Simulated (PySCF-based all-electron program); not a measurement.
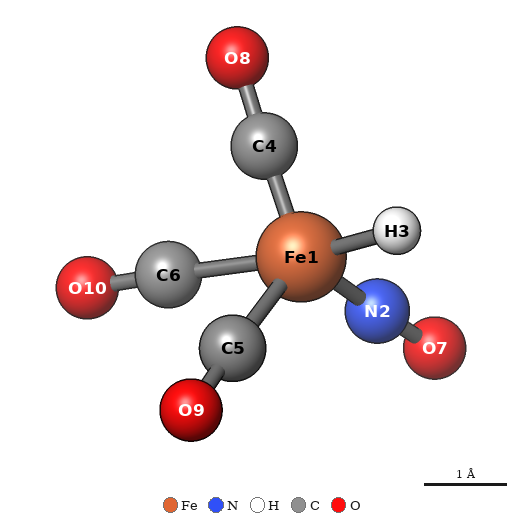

The picture comes from a calculation with PySCF-based all-electron program.

Orthographic view with a scale bar. Charge 0, singlet. Geometry: a fixed input geometry, not necessarily a minimum.

Write Cartesian coordinates in Å in the frame of the picture: x to the right, y up, z towards the viewer, origin at the mean of the atomic positions.

```xyz
10
C3HFeNO4
Fe   0.39   0.13   0.20
N    1.33  -0.54  -1.01
H    1.57   0.45   1.12
C   -0.06   1.49   0.03
C   -0.45  -1.00   1.34
C   -1.24  -0.09  -0.60
O    2.04  -1.00  -1.82
O   -0.39   2.58  -0.15
O   -0.96  -1.76   2.03
O   -2.24  -0.25  -1.14
```
